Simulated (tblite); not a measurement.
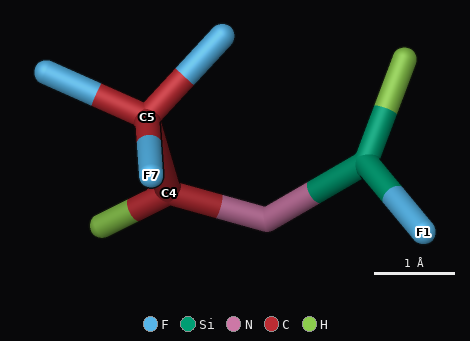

*The structure as given in the input (stick view, seen at a tilt; atoms are numbered from 1 in the order of the input).*

C$_{2}$H$_{2}$F$_{4}$NSi: geometry relaxation

System: C$_{2}$H$_{2}$F$_{4}$NSi, multiplicity 2.
Method: GFN2-xTB geometry optimisation, gas phase (tblite 0.8.0).

It belongs to a series of runs on one base structure; here: H removed from Si.

The input:
```
{"job": {"kind": "relax", "xc": "GFN2-xTB", "basis": "xTB"}, "charge": 0, "multiplicity": 2}
F      2.642100    -0.708000     0.828400
Si     1.641400    -0.294900    -0.403900
N      0.235000    -1.233100    -0.704000
C     -0.903400    -0.737100    -0.315800
C     -0.935100     0.574200     0.404400
F     -2.199200     1.140100     0.388100
F     -0.598400     0.328900     1.713100
F     -0.041100     1.461400    -0.178400
H      2.005000     0.746700    -1.289700
H     -1.837400    -1.273500    -0.464800
```

The first line tells a small driver script what to run in tblite; the rest is the geometry in Å.

Hardware: 1 CPU thread, shared host.

Run as:
```bash
OMP_NUM_THREADS=1 python <driver script> task.json out
```

The program's output:
```
step      E/eV     max force
  0    -785.58180    3.589
  1    -785.90835    1.265
  2    -786.03912    1.223
  3    -786.12814    0.881
  4    -786.17808    0.682
  5    -786.23390    0.600
  6    -786.27913    0.539
  7    -786.30897    0.540
  8    -786.33644    0.406
  9    -786.35772    0.388
 10    -786.37435    0.388
 11    -786.38950    0.414
 12    -786.40625    0.393
 13    -786.42721    0.456
 14    -786.45350    0.631
 15    -786.47970    0.607
 16    -786.50546    0.489
 17    -786.52594    0.475
 18    -786.54309    0.482
 19    -786.56577    0.558
 20    -786.58743    0.457
 21    -786.60563    0.341
 22    -786.61404    0.617
 23    -786.62566    0.340
 24    -786.63604    0.303
 25    -786.65021    0.225
 26    -786.65838    0.208
 27    -786.66271    0.185
 28    -786.66615    0.215
 29    -786.67151    0.263
 30    -786.67787    0.246
 31    -786.68269    0.168
 32    -786.68530    0.138
 33    -786.68805    0.149
 34    -786.69248    0.223
 35    -786.69979    0.313
 36    -786.70942    0.365
 37    -786.72091    0.338
 38    -786.73152    0.302
 39    -786.73680    0.274
 40    -786.74371    0.174
 41    -786.74639    0.178
 42    -786.74836    0.110
 43    -786.74997    0.140
 44    -786.75431    0.170
 45    -786.76045    0.195
 46    -786.76621    0.171
 47    -786.76792    0.278
 48    -786.77290    0.246
 49    -786.77619    0.227
 50    -786.78317    0.154
 51    -786.78458    0.102
 52    -786.78529    0.047
 53    -786.78548    0.051
 54    -786.78572    0.046
 55    -786.78600    0.042
 56    -786.78624    0.034
 57    -786.78639    0.025
 58    -786.78650    0.031
 59    -786.78660    0.031
 60    -786.78668    0.026
 61    -786.78672    0.028
 62    -786.78675    0.021
 63    -786.78678    0.015
 64    -786.78681    0.016
 65    -786.78684    0.016
 66    -786.78689    0.024
 67    -786.78698    0.031
 68    -786.78711    0.037
 69    -786.78730    0.041
 70    -786.78753    0.040
 71    -786.78777    0.041
 72    -786.78795    0.036
 73    -786.78805    0.019
 74    -786.78809    0.021
 75    -786.78813    0.026
 76    -786.78819    0.036
 77    -786.78830    0.042
 78    -786.78848    0.072
 79    -786.78870    0.046
 80    -786.78907    0.086
 81    -786.78961    0.088
 82    -786.79064    0.087
 83    -786.79047    0.150
 84    -786.79147    0.041
 85    -786.79163    0.022
 86    -786.79168    0.021
 87    -786.79172    0.022
 88    -786.79185    0.025
 89    -786.79200    0.028
 90    -786.79212    0.017
 91    -786.79216    0.007
```

Trajectory as extended XYZ (Å, eV, eV/Å), 10 of the 92 frames kept, from step=0 to step=91:
```
10
Properties=species:S:1:pos:R:3:forces:R:3 step=0 energy=-785.58180
F     2.6421   -0.7080    0.8284   -0.4530   0.3120  -1.0530
Si    1.6414   -0.2949   -0.4039   -1.0200  -2.3910  -0.2120
N     0.2350   -1.2331   -0.7040    3.4000   0.6860   0.9210
C    -0.9034   -0.7371   -0.3158   -2.1090   0.6830  -0.0560
C    -0.9351    0.5742    0.4044   -1.5630  -0.8550  -0.5370
F    -2.1992    1.1401    0.3881    1.7270  -0.2850   0.2780
F    -0.5984    0.3289    1.7131    0.0580   1.1870  -0.6550
F    -0.0411    1.4614   -0.1784   -1.0800  -0.0640   1.2370
H     2.0050    0.7467   -1.2897    0.6930   0.4530   0.0930
H    -1.8374   -1.2735   -0.4648    0.3480   0.2730  -0.0160
10
Properties=species:S:1:pos:R:3:forces:R:3 step=10 energy=-786.37435
F     2.6936   -0.7120    0.6326    0.2660  -0.2820   0.0060
Si    1.6607   -0.4086   -0.5378    0.1010   0.2690  -0.0640
N     0.2554   -1.2592   -0.4670    0.1610   0.2210  -0.0260
C    -0.9503   -0.7020   -0.3498    0.0460  -0.1870  -0.0340
C    -1.0372    0.5732    0.3892    0.0690  -0.1320   0.0030
F    -2.2427    1.1201    0.4347   -0.1130   0.1040  -0.0600
F    -0.6307    0.4239    1.6833   -0.0260   0.1870  -0.0280
F    -0.1718    1.5221   -0.1084   -0.3270  -0.0790   0.1020
H     2.2513    0.7535   -1.1799   -0.0280  -0.1930   0.0530
H    -1.8192   -1.3063   -0.5195   -0.1490   0.0930   0.0460
10
Properties=species:S:1:pos:R:3:forces:R:3 step=20 energy=-786.58743
F     2.9871   -1.1519    0.2936   -0.3250   0.0160  -0.1780
Si    1.8007   -0.3786   -0.4608    0.1190   0.0380  -0.1840
N     0.3235   -1.0788   -0.3620    0.3350  -0.0200   0.0390
C    -0.9362   -0.6673   -0.2428    0.2520  -0.2110  -0.1000
C    -1.1973    0.6191    0.4112    0.0850   0.0230   0.0670
F    -2.4744    0.9871    0.4103   -0.0320   0.1410  -0.0860
F    -0.7947    0.6417    1.7142   -0.0150   0.0490   0.0390
F    -0.4563    1.6144   -0.1598   -0.1660   0.2300   0.0130
H     2.5081    0.7263   -1.1046   -0.2600  -0.2130   0.3100
H    -1.7515   -1.3074   -0.5218    0.0080  -0.0530   0.0810
10
Properties=species:S:1:pos:R:3:forces:R:3 step=30 energy=-786.67787
F     2.9939   -1.4735   -0.0119   -0.0470   0.1000  -0.1050
Si    1.8989   -0.4073   -0.4770    0.0300  -0.0190   0.0400
N     0.4036   -1.0252   -0.2832    0.0910   0.0280  -0.0390
C    -0.8469   -0.6231   -0.1794    0.0060  -0.0860  -0.0540
C    -1.2533    0.6727    0.4002   -0.0570   0.0050   0.0640
F    -2.5751    0.8633    0.3426   -0.0080   0.0290  -0.0380
F    -0.9092    0.8006    1.7084    0.0420  -0.0120   0.1370
F    -0.6717    1.7461   -0.1862    0.1030   0.0850  -0.1780
H     2.5931    0.7721   -0.9195    0.0420  -0.0010   0.1200
H    -1.6244   -1.3209   -0.4164   -0.2020  -0.1300   0.0520
10
Properties=species:S:1:pos:R:3:forces:R:3 step=40 energy=-786.74371
F     2.9538   -1.5327   -0.3377   -0.0580   0.0980  -0.0950
Si    1.8694   -0.3597   -0.4535    0.1420  -0.0250   0.0480
N     0.3784   -1.0241   -0.3815    0.1300  -0.0410   0.0990
C    -0.8647   -0.6664   -0.1459    0.0090  -0.0420   0.0360
C    -1.2431    0.6766    0.3463   -0.1380   0.0500   0.0160
F    -2.5573    0.9049    0.2757   -0.0930  -0.0060  -0.0590
F    -0.9079    0.8918    1.6484    0.1070  -0.0450   0.1300
F    -0.6304    1.6830   -0.3155    0.1040   0.0300  -0.1290
H     2.6326    0.8635   -0.5159   -0.1450  -0.0760   0.0170
H    -1.6219   -1.4321   -0.1428   -0.0590   0.0560  -0.0620
10
Properties=species:S:1:pos:R:3:forces:R:3 step=51 energy=-786.78458
F     2.9556   -1.4690   -0.6715    0.0030   0.0400   0.0150
Si    1.8413   -0.3719   -0.3481   -0.0150  -0.0550  -0.0370
N     0.3759   -1.0974   -0.2897   -0.0090   0.0060  -0.0290
C    -0.8651   -0.7116   -0.0783    0.0270   0.0360   0.0910
C    -1.2127    0.6752    0.3133    0.0010   0.0200  -0.0650
F    -2.5157    0.9454    0.2146    0.0100  -0.0130  -0.0060
F    -0.8593    0.9726    1.5958    0.0260   0.0080  -0.0010
F    -0.5546    1.6043   -0.4316   -0.0290  -0.0440   0.0360
H     2.4960    0.9001   -0.2351    0.0260   0.0110   0.0220
H    -1.6525   -1.4432   -0.0917   -0.0390  -0.0100  -0.0250
10
Properties=species:S:1:pos:R:3:forces:R:3 step=61 energy=-786.78672
F     2.9613   -1.4493   -0.7026   -0.0150   0.0130   0.0020
Si    1.8342   -0.3745   -0.3516    0.0170  -0.0200   0.0110
N     0.3710   -1.1052   -0.2938    0.0000   0.0060  -0.0050
C    -0.8654   -0.7185   -0.0562    0.0040   0.0000  -0.0040
C    -1.2086    0.6743    0.3131   -0.0040   0.0020   0.0020
F    -2.5113    0.9429    0.2117   -0.0050  -0.0010   0.0100
F    -0.8500    0.9936    1.5897    0.0060  -0.0020  -0.0080
F    -0.5519    1.5898   -0.4465   -0.0040  -0.0040  -0.0070
H     2.4914    0.8924   -0.1915    0.0020   0.0020   0.0000
H    -1.6619   -1.4407   -0.0949   -0.0010   0.0040  -0.0010
10
Properties=species:S:1:pos:R:3:forces:R:3 step=71 energy=-786.78777
F     2.9549   -1.4469   -0.7500   -0.0030  -0.0020   0.0080
Si    1.8452   -0.3813   -0.3260   -0.0150   0.0010  -0.0020
N     0.3740   -1.0969   -0.2935    0.0010  -0.0080   0.0000
C    -0.8636   -0.7155   -0.0544    0.0000   0.0030  -0.0230
C    -1.2159    0.6778    0.3026   -0.0110   0.0040   0.0390
F    -2.5267    0.9196    0.2500   -0.0020   0.0100  -0.0180
F    -0.8155    1.0234    1.5596    0.0280   0.0020   0.0110
F    -0.6054    1.5944   -0.4937   -0.0140  -0.0210  -0.0120
H     2.5213    0.8694   -0.1208   -0.0080   0.0020   0.0030
H    -1.6595   -1.4393   -0.0964    0.0240   0.0090  -0.0060
10
Properties=species:S:1:pos:R:3:forces:R:3 step=81 energy=-786.78961
F     2.9424   -1.4245   -0.7656    0.0700  -0.0450  -0.0130
Si    1.8364   -0.3794   -0.2935   -0.0800  -0.0230   0.0280
N     0.3684   -1.1029   -0.3009   -0.0190   0.0120  -0.0150
C    -0.8711   -0.7208   -0.0685    0.0070   0.0080  -0.0140
C    -1.2094    0.6749    0.2910   -0.0210   0.0090   0.0510
F    -2.5202    0.9114    0.3503    0.0110  -0.0190  -0.0280
F    -0.6972    1.0495    1.4986    0.0280  -0.0030  -0.0230
F    -0.6798    1.5787   -0.5780   -0.0110   0.0000   0.0100
H     2.5089    0.8557   -0.0119    0.0160   0.0500  -0.0020
H    -1.6695   -1.4379   -0.1440   -0.0010   0.0100   0.0060
10
Properties=species:S:1:pos:R:3:forces:R:3 step=91 energy=-786.79216
F     2.9623   -1.4456   -0.6642    0.0050  -0.0040  -0.0030
Si    1.8327   -0.3862   -0.2814   -0.0050   0.0050   0.0020
N     0.3613   -1.1012   -0.3311    0.0010   0.0010   0.0010
C    -0.8777   -0.7117   -0.1094    0.0030   0.0020  -0.0020
C    -1.2061    0.6743    0.2931    0.0060   0.0010   0.0010
F    -2.5095    0.8826    0.4734   -0.0050   0.0020  -0.0020
F    -0.5840    1.0467    1.4467    0.0010   0.0010   0.0000
F    -0.7798    1.5990   -0.6126   -0.0030  -0.0030   0.0020
H     2.4930    0.8617   -0.0160    0.0010  -0.0010   0.0000
H    -1.6834   -1.4151   -0.2210   -0.0050  -0.0030   0.0000
```

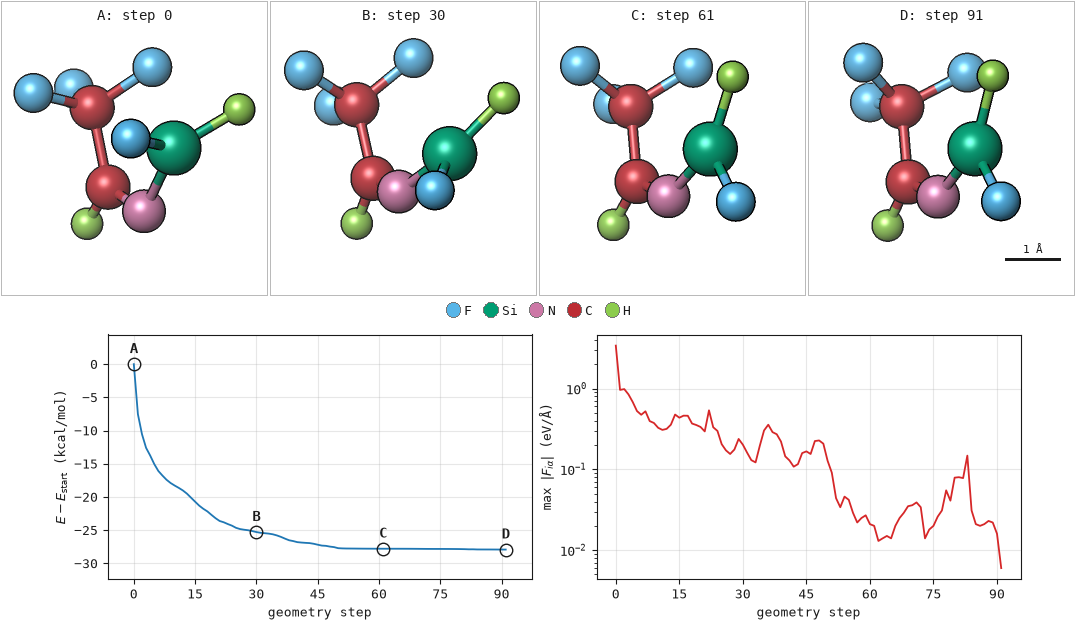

*Frames of the relaxation (ball-and-stick view, seen at a tilt) above the curves, on which the letters mark them (steps are counted from 0).*

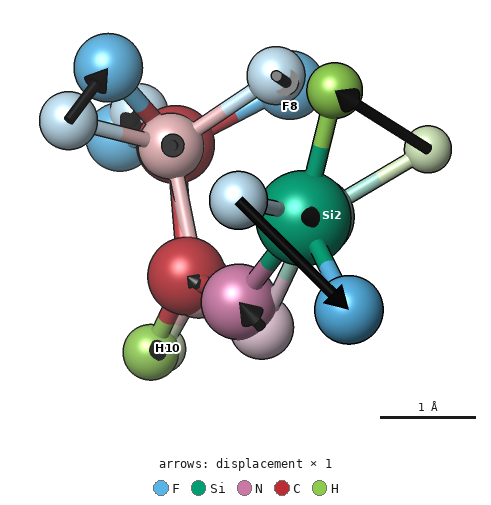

*Start (faint) and end (solid) with the displacements as black arrows, at true length (ball-and-stick view, seen at a tilt). The two geometries are laid on each other by the best rigid fit.*

Over 91 geometry steps the energy falls by 27.9 kcal/mol. Largest force component: 3.4 eV/Å at the start, 0.006 eV/Å at the end. F1 moves most after the best rigid fit: 1.64 Å. By element the largest moves are F 1.64 Å, H 1.46 Å, N 0.41 Å, C 0.33 Å, Si 0.29 Å. Among the contacts that change: Si2–N3 1.717 → 1.637 Å, C5–F6 1.385 → 1.332 Å, F1–Si2 1.640 → 1.595 Å, C5–F8 1.388 → 1.363 Å. Among the angles that change: N3–Si2–H9 120.2° → 143.0°, Si2–N3–C4 117.1° → 135.3°, F1–Si2–H9 119.9° → 107.2°. (Atoms are counted from 1 in the order of the input.)

Summary:

```csv
quantity,value
outcome,converged
total energy,−786.7922 eV
wall time,0.51 s
peak memory,0.18 GiB
```

Hardware used: one thread of Arm Neoverse V1. The machine was shared with other jobs.
